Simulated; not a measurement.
Single-point calculation, with input and output: C2H5B

C2H5B, computed with SVWN5/def2-TZVP, RKS.

The geometry was optimised with B3LYP/def2-SVP.

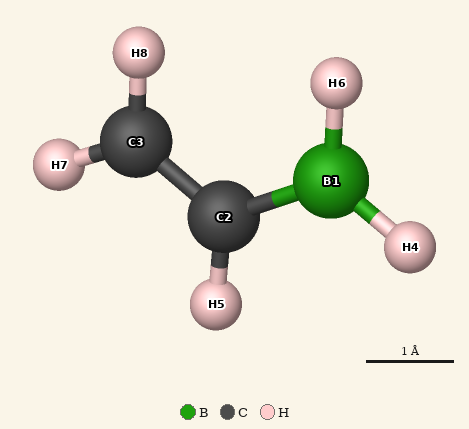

The structure as given in the input (ball-and-stick view, seen at a tilt; atoms are numbered from 1 in the order of the input). Bond lengths as drawn: B–C 1.54 Å, B–H 1.21 Å, C–C 1.35 Å and C–H 1.10 Å.

**Input**
```yaml
crystal:
  periodic: [false, false, false]
  atoms:
    - symbol: B
      position_ang: [-0.833570, 1.056524, -0.586650]
    - symbol: C
      position_ang: [0.158258, -0.117406, -0.450803]
    - symbol: C
      position_ang: [0.704706, -0.442571, 0.739766]
    - symbol: H
      position_ang: [-1.329690, 1.349711, -1.647937]
    - symbol: H
      position_ang: [0.445921, -0.722010, -1.321007]
    - symbol: H
      position_ang: [-1.122701, 1.700735, 0.395105]
    - symbol: H
      position_ang: [1.410398, -1.272914, 0.864615]
    - symbol: H
      position_ang: [0.457778, 0.122830, 1.645710]
basis:
  gaussian:
    orbitals: def2-TZVP
hamiltonian:
  xc: {name: SVWN5}
```

Hardware: 1 thread of Arm Neoverse V2, 24 GiB of memory available, shared host.

Launch command:
```bash
dft run run.yaml --threads 1 --pin off --max-ram 3480MiB --events-out events.jsonl --progress --plain --runs-dir runs
```

**The program's output**
```
Functional definition: SVWN5
  name "SVWN5"
  exchange = slater_x
  correlation = vwn5_c
749 factors; their error is unknown
mean field evaluation 1: about -2793.8104 eV, gradient 5.9e1 eV
mean field evaluation 2: about -2780.4112 eV, gradient 8.9e1 eV
mean field evaluation 4: about -2802.4641 eV, gradient 1.1e1 eV
mean field evaluation 8: about -2802.8146 eV, gradient 4.0e-1 eV
mean field evaluation 16: about -2802.8149 eV, gradient 2.0e-5 eV
mean field -2802.81489682 eV, -103.0015476419 hartree, gradient 2.0e-5 eV, S^2 0.000000; 0 other end points of the search recorded, 0 dependent functions left out
reference -2802.81493284 eV, -103.0015489655 hartree; 11, 11 occupied and 112, 112 virtual orbitals, 749 factors
Total energy: -2802.81493284 eV, -103.0015489655 hartree
```

**Summary**

| quantity | value |
| --- | --- |
| outcome | converged |
| total energy | −103.001549 hartree |
| basis functions | 123 |
| SCF solution under orbital rotations | stable |
| wall time | 0.86 s |
| peak memory | 0.1 GiB |
